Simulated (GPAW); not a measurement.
# Work function of ZrGe2As4 monolayer at several levels, part 2 of 2

Wanted: work functions and dipole of ZrGe2As4 monolayer, with the cost of each level.

GPAW 26.7.0; GPAW, PAW setups; layer in a repeated cell with vacuum, relaxation of atoms and in-plane cell (the session's first sound run).

So far, upper work function (eV): step 3 (plane waves, PBE) 5.08; step 4 (self-consistent run: xc = "vdW-DF2", GPAW, PAW setups, GPAW) 5.39; step 5 (OptPBE vdW: xc = "optPBE-vdW", GPAW, PAW setups, GPAW) 5.27.

**6. Self-consistent run: xc = "revPBE"**

Level of this step: GPAW, PAW setups; slab in vacuum (GPAW).

The same geometry under revPBE, to see how far the functional moves the levels against the vacuum.

Input file run.py:

```python
import json
import numpy as np
from ase import Atoms
from gpaw import GPAW, PW

slab = Atoms(
    ['As', 'Ge', 'As', 'Zr', 'As', 'Ge', 'As'],
    positions=[
        [-0.00000, 0.00000, 9.00000],
        [-0.00000, 2.23805, 10.11960],
        [-0.00000, 2.23805, 12.57247],
        [0.00000, -0.00000, 14.11531],
        [-0.00000, 2.23805, 15.65816],
        [-0.00000, 2.23805, 18.11102],
        [0.00000, 0.00000, 19.23063]],
    cell=[[3.87641, -0.0, 0.0], [-1.9382, 3.35706, 0.0], [0.0, 0.0, 28.2306]],
    pbc=[True, True, False])

slab.calc = GPAW(mode=PW(400), xc='revPBE', kpts={'size': (9, 9, 1), 'gamma': True},
                 occupations={'name': 'fermi-dirac', 'width': 0.05}, nbands='200%',
                 convergence={'density': 1e-05}, maxiter=200,
                 poissonsolver={'dipolelayer': 'xy'},
                 symmetry={'tolerance': 1e-3}, txt='slab.txt')
result = {}
energy = slab.get_potential_energy()
fermi = slab.calc.get_fermi_level()
v = slab.calc.get_electrostatic_potential().mean((0, 1)) - fermi
n = slab.calc.get_pseudo_density().mean((0, 1))
L = slab.cell[2, 2]
z = np.arange(len(v)) * L / len(v)
low, high = slab.positions[:, 2].min(), slab.positions[:, 2].max()
below, above = np.interp([low - 6.8, high + 6.8], z, v)
slopes = [np.interp(x, z, np.gradient(v, z)) for x in (low - 6.8, high + 6.8)]
eps = np.array([[slab.calc.get_eigenvalues(k, s) for k in range(len(slab.calc.get_ibz_k_points()))]
                for s in range(slab.calc.get_number_of_spins())]) - fermi
top, bottom = eps[eps < 0].max(), eps[eps > 0].min()
dipole = slab.get_dipole_moment()[2]
print(f'energy {energy:.4f} eV, Fermi level {fermi:.4f} eV, dipole {dipole:.5f} e A')
print(f'potential 6.8 A off the faces, from the Fermi level: lower {below:.4f} eV, upper {above:.4f} eV')
print(f'slope of the potential there: lower {slopes[0]:.5f}, upper {slopes[1]:.5f} eV/A')
print(f'nearest levels on the mesh: {top:.4f} and {bottom:.4f} eV')
print('magnetic moment', round(slab.get_magnetic_moment(), 3))
result.update(energy=energy, fermi=fermi, dipole=dipole, below=below, above=above, slopes=slopes, edges=[top, bottom],
              z=z.tolist(), v=v.tolist(), n=n.tolist(), positions=slab.positions.tolist(),
              forces=slab.get_forces(apply_constraint=False).tolist(), moments=slab.get_magnetic_moments().tolist())
json.dump(result, open('result.json', 'w'))
```

Run with:

```bash
> OMP_NUM_THREADS=1 OPENBLAS_NUM_THREADS=1 python run.py
```

The program printed:

```text
energy -34.6869 eV, Fermi level -0.1817 eV, dipole 0.00223 e A
potential 6.8 A off the faces, from the Fermi level: lower 4.9841 eV, upper 4.9758 eV
slope of the potential there: lower -0.00015, upper 0.00015 eV/A
nearest levels on the mesh: -0.0130 and 0.0768 eV
magnetic moment 0.0
```

The job ended after 70 s (1 thread of Arm Neoverse V2, shared host; peak memory 0.28 GiB).

Numbers from this step:

```yaml
levels_nearest_the_fermi_level_on_the_mesh: -0.01304, 0.07677 eV from the Fermi level
upper_work_function: 4.976 eV
lower_work_function: 4.984 eV
```

The electrostatic potential energy of an electron (without an applied field's), less the Fermi level, planar mean oscillates, so the rows of the table below give means over windows of 1.78 Å about each position, cut where the curve ends. Its maxima inside the range that stand out by 2 % of the span (Å: eV): 9.6: -8.67, 11.4: 2.62, 13.3: -4.68, 15.0: -4.69, 16.8: 2.61, 18.6: -8.67. Its minima: 9.1: -12.4, 10.0: -11.9, 12.5: -10.7, 14.1: -15.2, 15.7: -10.7, 18.2: -11.9, 19.1: -12.4.

Table of electrostatic potential energy of an electron (without an applied field's), less the Fermi level, planar mean by z; means over each step:

| z (Å) | electrostatic potential energy of an electron (without an applied field's), less the Fermi level, planar mean (eV) |
| --- | --- |
| 0.89 | 4.98 |
| 2.67 | 4.98 |
| 4.45 | 4.98 |
| 6.23 | 4.94 |
| 8.01 | 0.307 |
| 9.79 | -9.72 |
| 11.57 | -0.757 |
| 13.35 | -9.29 |
| 15.13 | -8.32 |
| 16.91 | -0.346 |
| 18.69 | -10.3 |
| 20.47 | 2.27 |
| 22.25 | 4.95 |
| 24.03 | 4.98 |
| 25.81 | 4.98 |
| 27.59 | 4.98 |

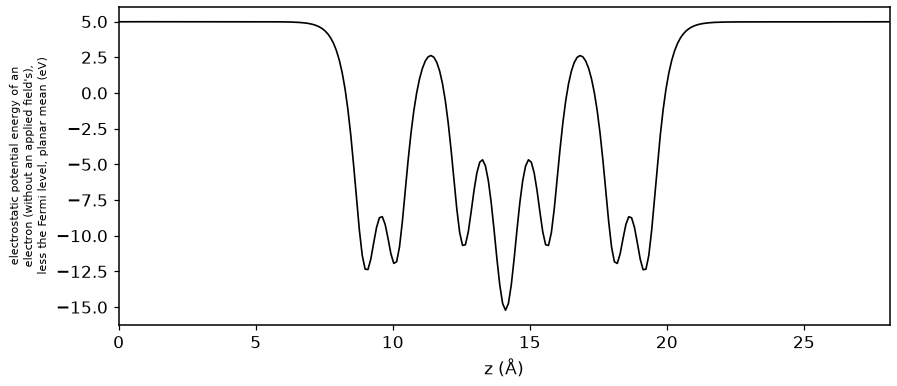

Electrostatic potential energy of an electron (without an applied field's), less the Fermi level, planar mean against z.

The upper face's work function is 4.976 eV, against 5.076 eV in the first plane-wave PBE run at this geometry.

**7. Self-consistent run: xc = "LDA"**

The same geometry under LDA, to see how far the functional moves the levels against the vacuum.

run.py: that of step 6 with these lines changed.

```diff
@@ -18,3 +18,3 @@
 
-slab.calc = GPAW(mode=PW(400), xc='revPBE', kpts={'size': (9, 9, 1), 'gamma': True},
+slab.calc = GPAW(mode=PW(400), xc='LDA', kpts={'size': (9, 9, 1), 'gamma': True},
                  occupations={'name': 'fermi-dirac', 'width': 0.05}, nbands='200%',
```

The program printed:

```text
energy -41.1877 eV, Fermi level -0.5669 eV, dipole 0.00225 e A
potential 6.8 A off the faces, from the Fermi level: lower 5.3413 eV, upper 5.3329 eV
slope of the potential there: lower -0.00015, upper 0.00015 eV/A
nearest levels on the mesh: -0.1427 and 0.0273 eV
magnetic moment 0.0
```

Wall time 68 s (1 thread); peak memory 0.28 GiB.

This step gave:

```yaml
dipole_along_the_normal: 0.002253 e·Å
levels_nearest_the_fermi_level_on_the_mesh: -0.1427, 0.02730 eV from the Fermi level
upper_work_function: 5.333 eV
lower_work_function: 5.341 eV
```

The upper face's work function is 5.333 eV, against 5.076 eV in the first plane-wave PBE run at this geometry.

**8. Self-consistent run: xc = "RPBE"**

The same geometry under RPBE, to see how far the functional moves the levels against the vacuum.

run.py: that of step 7 with these lines changed.

```diff
@@ -18,3 +18,3 @@
 
-slab.calc = GPAW(mode=PW(400), xc='LDA', kpts={'size': (9, 9, 1), 'gamma': True},
+slab.calc = GPAW(mode=PW(400), xc='RPBE', kpts={'size': (9, 9, 1), 'gamma': True},
                  occupations={'name': 'fermi-dirac', 'width': 0.05}, nbands='200%',
```

The program printed:

```text
energy -34.3486 eV, Fermi level -0.1654 eV, dipole 0.00223 e A
potential 6.8 A off the faces, from the Fermi level: lower 4.9826 eV, upper 4.9743 eV
slope of the potential there: lower -0.00015, upper 0.00015 eV/A
nearest levels on the mesh: -0.0203 and 0.0825 eV
magnetic moment 0.0
```

Wall time 70 s (1 thread); peak memory 0.28 GiB.

Numbers from this step:

- dipole along the normal: 0.002226 e·Å
- levels nearest the Fermi level on the mesh: -0.02027, 0.08247 eV from the Fermi level
- upper work function: 4.974 eV
- lower work function: 4.983 eV

The upper face's work function is 4.974 eV, against 5.076 eV in the first plane-wave PBE run at this geometry.

**9. Real-space grid: mode = "fd"**

A real-space grid is a second complete basis, so it checks the plane-wave result.

run.py: that of step 8 with these lines changed.

```diff
@@ -3,3 +3,3 @@
 from ase import Atoms
-from gpaw import GPAW, PW
+from gpaw import GPAW
 
@@ -18,3 +18,3 @@
 
-slab.calc = GPAW(mode=PW(400), xc='RPBE', kpts={'size': (9, 9, 1), 'gamma': True},
+slab.calc = GPAW(mode='fd', h=0.18, xc='PBE', kpts={'size': (9, 9, 1), 'gamma': True},
                  occupations={'name': 'fermi-dirac', 'width': 0.05}, nbands='200%',
```

The program printed:

```text
energy -36.7325 eV, Fermi level -5.0790 eV, dipole 0.00061 e A
potential 6.8 A off the faces, from the Fermi level: lower 5.0832 eV, upper 5.0748 eV
slope of the potential there: lower -0.00000, upper 0.00000 eV/A
nearest levels on the mesh: -0.1873 and 0.0075 eV
magnetic moment 0.0
```

Wall time 5.3 min (1 thread); peak memory 1 GiB.

Numbers from this step:

| Property | Result |
| --- | --- |
| dipole along the normal | 6.08e-4 e·Å |
| levels nearest the Fermi level on the mesh | -0.1873, 0.007517 eV from the Fermi level |
| upper work function | 5.075 eV |
| lower work function | 5.083 eV |

The electrostatic potential energy of an electron (without an applied field's), less the Fermi level, planar mean oscillates, so the rows of the table below give means over windows of 1.81 Å about each position, cut where the curve ends. Its maxima inside the range that stand out by 2 % of the span (Å: eV): 9.6: -8.53, 11.4: 2.72, 13.3: -4.65, 14.9: -4.65, 16.8: 2.71, 18.6: -8.54. Its minima: 9.0: -12.4, 10.0: -11.9, 12.6: -10.7, 14.1: -15.1, 15.7: -10.7, 18.2: -11.9, 19.2: -12.4.

Table of electrostatic potential energy of an electron (without an applied field's), less the Fermi level, planar mean by z; means over each step:

| z (Å) | electrostatic potential energy of an electron (without an applied field's), less the Fermi level, planar mean (eV) |
| --- | --- |
| 0.91 | 5.08 |
| 2.71 | 5.08 |
| 4.52 | 5.08 |
| 6.33 | 5.03 |
| 8.14 | -0.928 |
| 9.95 | -8.61 |
| 11.76 | -1.73 |
| 13.57 | -9.55 |
| 15.38 | -6.89 |
| 17.20 | -1.42 |
| 19.00 | -9.03 |
| 20.81 | 3.91 |
| 22.62 | 5.07 |
| 24.43 | 5.07 |
| 26.24 | 5.07 |
| 28.05 | 5.07 |

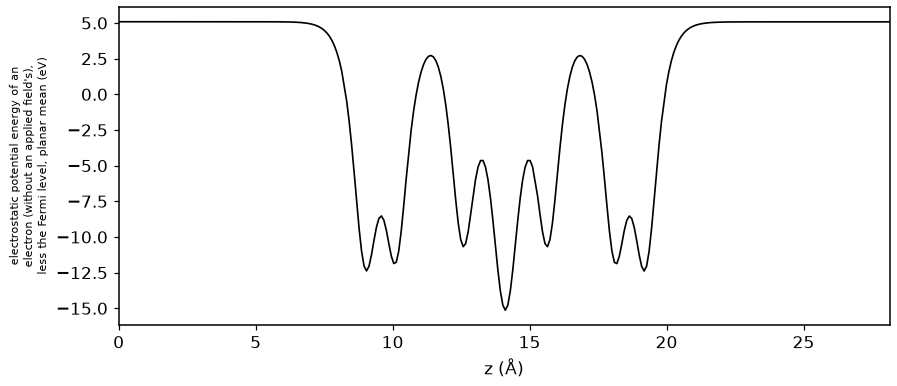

Electrostatic potential energy of an electron (without an applied field's), less the Fermi level, planar mean against z.

The upper face's work function is 5.075 eV, against 5.076 eV in the first plane-wave PBE run at this geometry.

**10. Atomic orbitals: mode = "lcao"**

Atom-centred orbitals end a few angstrom from the surface, which tests how much the density's tail matters.

run.py: that of step 9 with these lines changed.

```diff
@@ -18,4 +18,4 @@
 
-slab.calc = GPAW(mode='fd', h=0.18, xc='PBE', kpts={'size': (9, 9, 1), 'gamma': True},
-                 occupations={'name': 'fermi-dirac', 'width': 0.05}, nbands='200%',
+slab.calc = GPAW(mode='lcao', basis='dzp', h=0.18, xc='PBE', kpts={'size': (9, 9, 1), 'gamma': True},
+                 occupations={'name': 'fermi-dirac', 'width': 0.05}, nbands='120%',
                  convergence={'density': 1e-05}, maxiter=200,
```

The program printed:

```text
energy -35.6680 eV, Fermi level -4.8337 eV, dipole 0.00061 e A
potential 6.8 A off the faces, from the Fermi level: lower 4.8379 eV, upper 4.8295 eV
slope of the potential there: lower -0.00000, upper -0.00000 eV/A
nearest levels on the mesh: -0.1818 and 0.0163 eV
magnetic moment 0.0
```

Elapsed: 2.2 min, on 1 thread; peak memory 0.43 GiB.

This step gave:

| Quantity | Value |
| --- | --- |
| dipole along the normal | 6.09e-4 e·Å |
| levels nearest the Fermi level on the mesh | -0.1818, 0.01629 eV from the Fermi level |
| upper work function | 4.830 eV |
| lower work function | 4.838 eV |

The electrostatic potential energy of an electron (without an applied field's), less the Fermi level, planar mean oscillates, so the rows of the table below give means over windows of 1.81 Å about each position, cut where the curve ends. Its maxima inside the range that stand out by 2 % of the span (Å: eV): 9.6: -8.68, 11.4: 2.68, 13.2: -4.70, 15.0: -4.71, 16.8: 2.67, 18.6: -8.69. Its minima: 9.0: -12.5, 10.0: -11.9, 12.6: -10.6, 14.1: -15.2, 15.7: -10.6, 18.2: -12.0, 19.2: -12.5.

Table of electrostatic potential energy of an electron (without an applied field's), less the Fermi level, planar mean by z; means over each step:

| z (Å) | electrostatic potential energy of an electron (without an applied field's), less the Fermi level, planar mean (eV) |
| --- | --- |
| 0.91 | 4.84 |
| 2.71 | 4.84 |
| 4.52 | 4.84 |
| 6.33 | 4.81 |
| 8.14 | -1.00 |
| 9.95 | -8.70 |
| 11.76 | -1.72 |
| 13.57 | -9.61 |
| 15.38 | -6.90 |
| 17.20 | -1.45 |
| 19.00 | -9.14 |
| 20.81 | 3.79 |
| 22.62 | 4.83 |
| 24.43 | 4.83 |
| 26.24 | 4.83 |
| 28.05 | 4.83 |

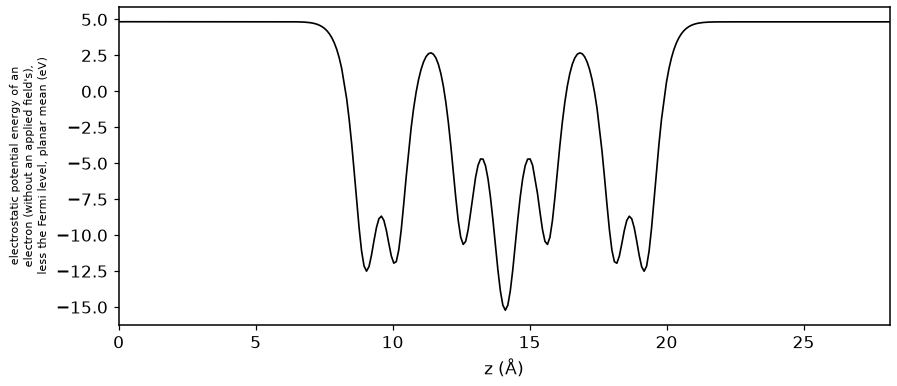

Electrostatic potential energy of an electron (without an applied field's), less the Fermi level, planar mean, plotted against z.

The upper face's work function is 4.830 eV, against 5.076 eV in the first plane-wave PBE run at this geometry.

**11. Cost and result by level**

Times are for 1 thread of Arm Neoverse V2, shared host. The series side by side:

| no. | run | upper work function (eV) | lower work function (eV) | time | memory (GiB) |
| --- | --- | --- | --- | --- | --- |
| 1 | pw | 5.076 | 5.085 | 70 s | 0.28 |
| 2 | vdW DF2 | 5.391 | 5.399 | 2.3 min | 0.5 |
| 3 | optPBE vdW | 5.270 | 5.278 | 86 s | 0.5 |
| 4 | revPBE | 4.976 | 4.984 | 70 s | 0.28 |
| 5 | LDA | 5.333 | 5.341 | 68 s | 0.28 |
| 6 | RPBE | 4.974 | 4.983 | 70 s | 0.28 |
| 7 | fd | 5.075 | 5.083 | 5.3 min | 1.0 |
| 8 | lcao | 4.830 | 4.838 | 2.2 min | 0.43 |

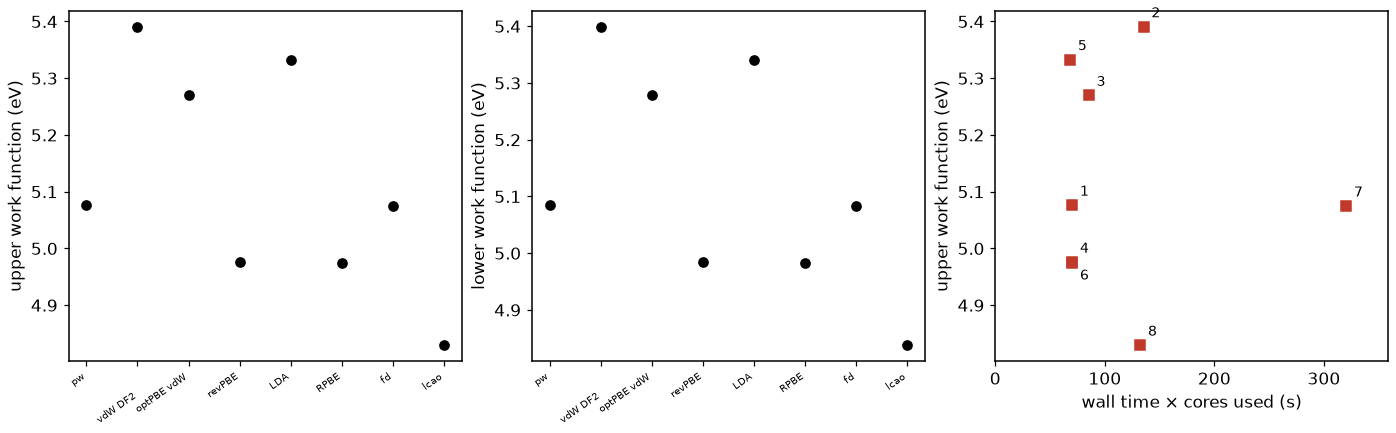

The series as plots; the last panel sets the first result against cost, with the runs numbered as in the table.

**12. Side by side**

Results and costs are gathered.

This step: comparison of work functions, dipole and cost (GPAW 26.7.0).

Ladder, by row:

| step | code | work function, upper (eV) | work function, lower (eV) | dipole (e Å) | wall time (s) | peak memory (GiB) | threads |
| --- | --- | --- | --- | --- | --- | --- | --- |
| pw | GPAW | 5.076 | 5.085 | 0.002234 | 70.38 | 0.28 | 1 |
| vdW-DF2 | GPAW | 5.391 | 5.399 | 0.002229 | 135.6 | 0.5 | 1 |
| optPBE-vdW | GPAW | 5.27 | 5.278 | 0.002228 | 85.51 | 0.5 | 1 |
| revPBE | GPAW | 4.976 | 4.984 | 0.002228 | 70.38 | 0.28 | 1 |
| LDA | GPAW | 5.333 | 5.341 | 0.002253 | 68.45 | 0.28 | 1 |
| RPBE | GPAW | 4.974 | 4.983 | 0.002226 | 70.38 | 0.28 | 1 |
| fd | GPAW | 5.075 | 5.083 | 6.08e-4 | 320.5 | 1.03 | 1 |
| lcao | GPAW | 4.83 | 4.838 | 6.09e-4 | 132.5 | 0.43 | 1 |

**13. What came out**

```json
{
  "work function, upper and lower face": "5.076 and 5.085 eV",
  "dipole along the normal": "0.0022 e Å, near the numerical noise"
}
```

In words: With plane waves and PBE the work function is 5.08 eV on the upper face and 5.08 eV on the lower. Over the sound runs of the table the upper face's work function spans 4.830 (lcao) to 5.391 eV (vdW-DF2). Atomic orbitals miss the plane-wave value by -0.25 eV, since they describe the tail of the density in the vacuum poorly. The starting lattice was a guess from atomic radii; the relaxation moved it by 4 %. The small printed dipole stands for a step of -31 meV from the lower to the upper face, and the probes find -8.4 meV; values this small are near the numerical noise of both. The layer's cell and atoms come from the relaxation; spin-orbit coupling and temperature are left out.

[Logs are printed without paths, hosts, clocks, repeated set-up lines and the standing remarks that a program may print on its own settings, such as how far it seeks lower states.]

[Hosts, paths, dates, database ids (printed as entryN), source tags and the programs' standing remarks are cut or masked in the printed files.]
